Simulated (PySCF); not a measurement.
C$_{4}$H$_{8}$OPSi (doublet)

```yaml
atoms:
  - { symbol: P, position_ang: [3.0043, 0.2784, -0.2516] }
  - { symbol: Si, position_ang: [0.9726, -0.0464, 0.6568] }
  - { symbol: C, position_ang: [-0.0867, -1.2253, -0.2711] }
  - { symbol: C, position_ang: [-1.4313, -0.7977, -0.7142] }
  - { symbol: C, position_ang: [-1.8352, 0.6010, -0.3648] }
  - { symbol: C, position_ang: [-1.0729, 1.5352, 0.1839] }
  - { symbol: O, position_ang: [0.2152, 1.4063, 0.5517] }
  - { symbol: H, position_ang: [3.5430, 0.8383, 0.8933] }
  - { symbol: H, position_ang: [3.4390, -0.9881, 0.0930] }
  - { symbol: H, position_ang: [1.0469, -0.3507, 2.0975] }
  - { symbol: H, position_ang: [0.2013, -2.2279, -0.5448] }
  - { symbol: H, position_ang: [-1.5144, -0.9185, -1.8064] }
  - { symbol: H, position_ang: [-2.1834, -1.4909, -0.3047] }
  - { symbol: H, position_ang: [-2.8513, 0.8629, -0.6185] }
  - { symbol: H, position_ang: [-1.4516, 2.5315, 0.3779] }
```

Geometry: GFN2-xTB.

The calculation used UKS B3LYP, pcH-1 on C H O P Si, non-relativistic, mean-field spin-orbit, GIAO in PySCF.

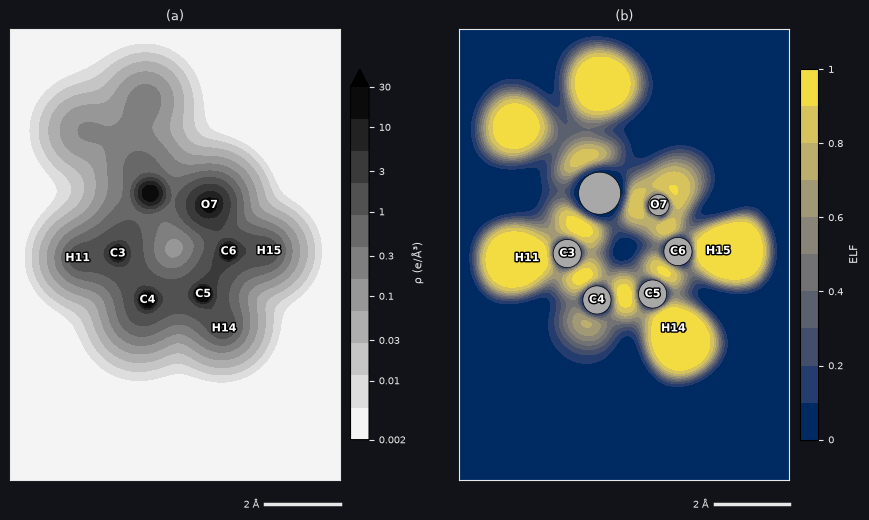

Figure 1. (a) electron density; (b) electron localisation function on the plane of atoms C4, C5 and H14. Grey discs cover the atomic cores in the ELF map.

Q: Read the bonding off the picture.

A: The plane passes through C, O and H nuclei.
C–C (1.32 Å): the density is about 2.4 e/Å³ at the midpoint; the ELF peaks at about 0.95 between the atoms: a multiple bond.
C–O (1.35 Å): the density is about 2.3 e/Å³ at the midpoint, with its minimum of 2 e/Å³ about 0.5 Å from C; the ELF peaks at about 0.90 between the atoms: a shared but strongly polarised pair.
C–H (1.08 Å): ρ at the midpoint is about 2 e/Å³; the ELF climbs to about 1 towards the hydrogen, as it does in any bond to H (a covalent bond by its length).
C–C (1.48 Å): ρ at the midpoint is about 1.8 e/Å³; the ELF peaks at about 0.95 between the atoms; localised, covalent bonding.
The ELF also peaks beside O7, away from the bonds: non-bonding electrons, paired or unpaired.

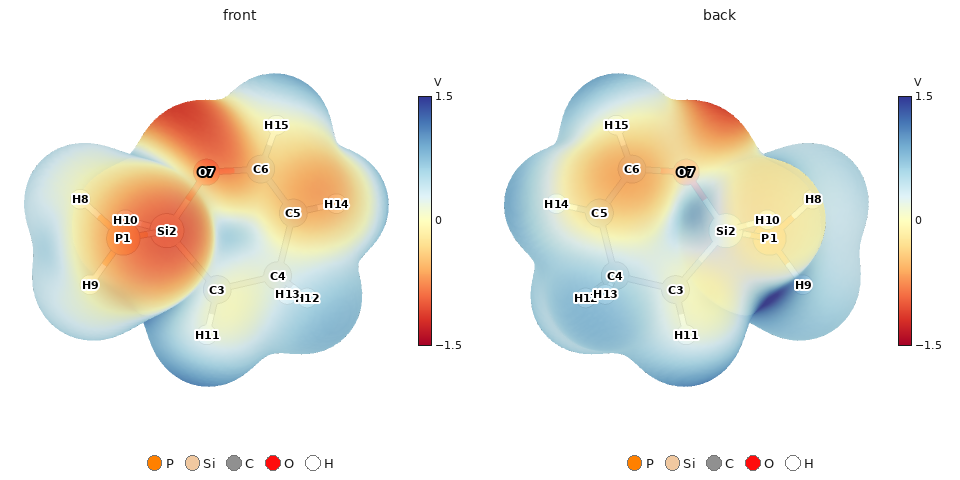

Figure 2. The molecular electrostatic potential painted on the density surface at 0.002 e/bohr³, seen from the front and from behind; the colour scale runs from red (negative) to blue (positive).

Q: Describe the electrostatic potential map.

A: The most negative region (about −1.1 V) lies over O7, the most positive (about +1.4 V) over Si2. O7 is a likely acceptor of a hydrogen bond.

Run time: the PySCF run behind this (15 atoms in its input) took 91 s (wall time) on one thread of Arm Neoverse V1, with a peak memory of 1 GiB. The host was shared with other jobs.
